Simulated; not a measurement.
# GaH11N4Si: what the fields show

Input file:

```
crystal:
  periodic: [false, false, false]
  atoms:
    - { symbol: Ga, position_ang: [-0.066923, -0.300333, 0.006059] }
    - { symbol: "N", position_ang: [-0.356571, -0.646382, 1.86007] }
    - { symbol: H, position_ang: [-1.096167, -1.319027, 2.098109] }
    - { symbol: H, position_ang: [0.491359, -0.877809, 2.388529] }
    - { symbol: "N", position_ang: [1.666794, 0.140153, -0.529616] }
    - { symbol: H, position_ang: [2.21005, -0.679661, -0.838623] }
    - { symbol: H, position_ang: [1.67428, 0.802914, -1.319455] }
    - { symbol: "N", position_ang: [-1.572757, -0.260545, -1.051396] }
    - { symbol: H, position_ang: [-2.443737, -0.696738, -0.741233] }
    - { symbol: H, position_ang: [-1.487328, -0.325131, -2.067136] }
    - { symbol: "N", position_ang: [-0.530073, 2.464018, 1.380851] }
    - { symbol: H, position_ang: [-1.469157, 2.742068, 1.081139] }
    - { symbol: Si, position_ang: [0.635782, 3.69735, 1.809584] }
    - { symbol: H, position_ang: [1.915701, 3.003237, 2.18209] }
    - { symbol: H, position_ang: [0.854092, 4.603261, 0.624199] }
    - { symbol: H, position_ang: [0.249657, 4.59915, 2.965212] }
    - { symbol: H, position_ang: [-0.584205, 1.597976, 1.964218] }
basis:
  gaussian: { orbitals: def2-SVP }
hamiltonian:
  xc: pbe
relax:
  f_tol: 0.03
  max_steps: 50
output:
  orbitals: {}
```

Command:

```sh
dft run input.yaml --threads 4 --pin off --max-ram 5120MiB --backend cpu --events-out ev --progress --plain --runs-dir out
```

The fields are those of the run's last geometry, not of the input's.

Level of theory: RKS PBE/def2-SVP.

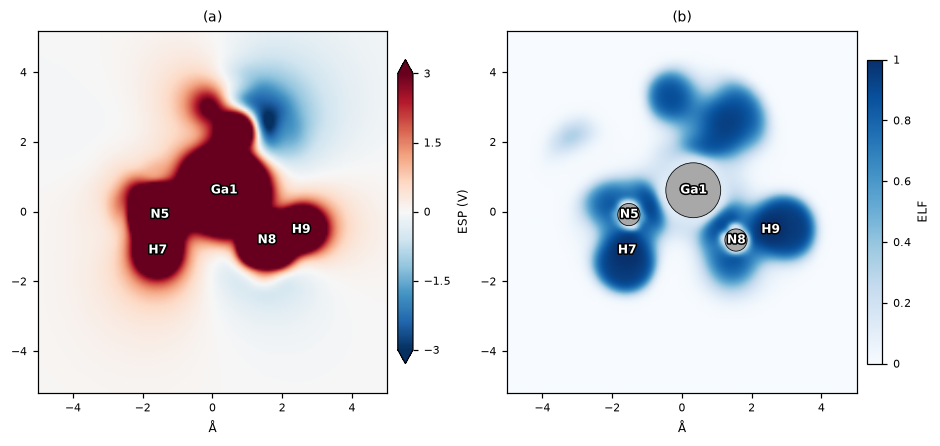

Figure 1. (a) molecular electrostatic potential; (b) electron localisation function on the plane of atoms N5, Ga1 and N8. Grey discs cover the atomic cores in the ELF map.

What does the map show?

- The section cuts through Ga, N and H sites.
- Ga–N (1.88 Å): the ELF peaks at about 0.90 in the valence shell of N, 0.7 Å from its nucleus, and is about 0.35 at the midpoint.
- N–H (1.03 Å): the ELF climbs to about 1 towards the hydrogen, as it does in any bond to H (an ordinary covalent bond to hydrogen).
- Ga–N (1.97 Å): the ELF peaks at about 0.90 in the valence shell of N, 0.6 Å from its nucleus, and is about 0.35 at the midpoint.
- The ELF also peaks beside N2, away from the bonds: lone-pair regions.
- In this plane, outside the dense part of the molecule, the potential is most negative (−3.1 V) near N2, which lies off the plane.

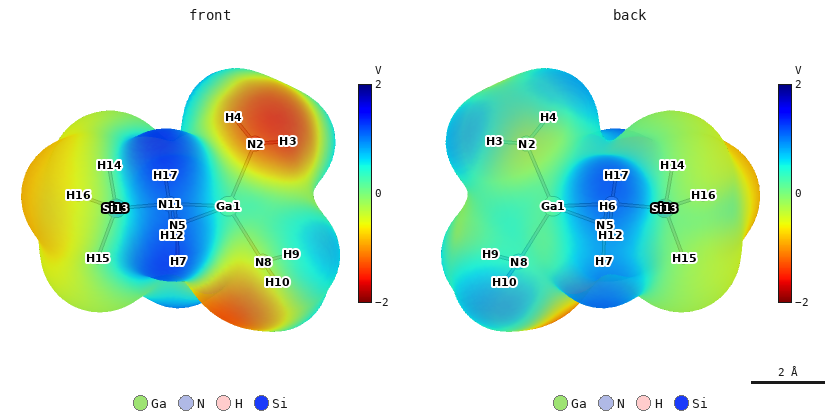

Figure 2. The electrostatic potential painted on the density surface at 0.001 e/bohr³, seen from the front and from behind; the colour scale runs from red (negative) to blue (positive).

Which sites attract a positive test charge, and which a negative one?

A positive charge is drawn to the negative regions and a negative charge to the positive ones. The most negative region (about −1.5 V, or −35 kcal/mol for a unit charge) lies over N2, the most positive (about +1.3 V, or +30 kcal/mol for a unit charge) over H12 and H17. N2 is a likely acceptor of a hydrogen bond.

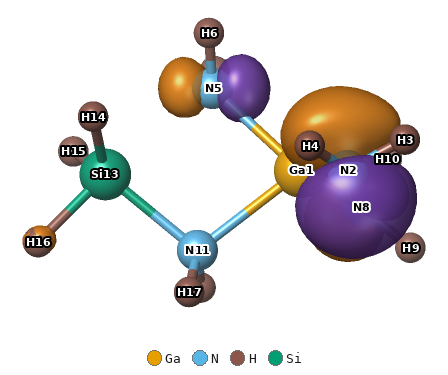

Figure 3. One frontier orbital at ±0.15 Å⁻³ᐟ² (orange and purple are the two phases), seen from one side.

Which orbital is it: HOMO or LUMO?

The HOMO, at −4.94 eV. By Hirshfeld shares it lies mainly on N2 (about 55 %), N8 (about 10 %), Ga1 (about 10 %) and N5 (about 5 %).

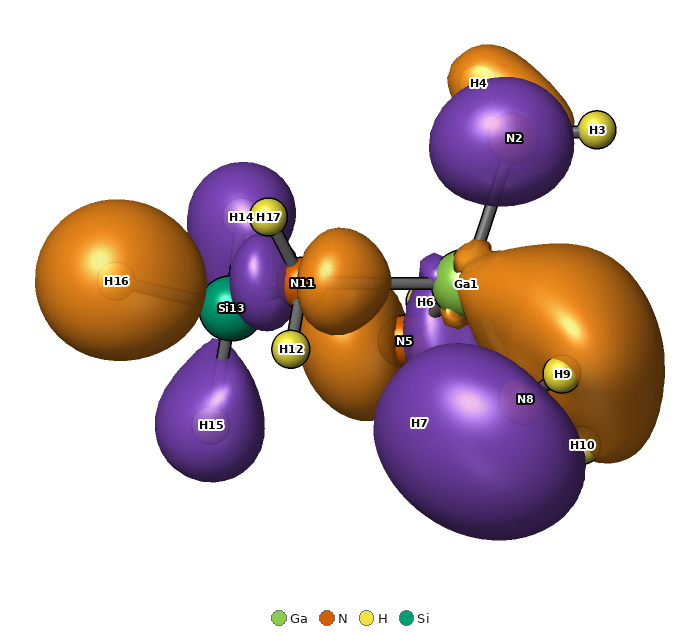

Figure 4. The HOMO−1 at ±0.06 Å⁻³ᐟ² (orange and purple are the two phases), seen at a tilt.

Where does this orbital lie, and at what energy?

By Hirshfeld shares it lies mainly on N8 (about 55 %), N5 (about 10 %) and Ga1 (about 10 %). Its energy is −5.12 eV.

Run time: the PBE/def2-SVP relaxation behind this (17 atoms in its input) took 33 s of wall time on 4 threads of Intel Xeon 6975P-C (Granite Rapids), with a peak memory of 0.28 GiB. The host was shared with other jobs. The program was a development build.
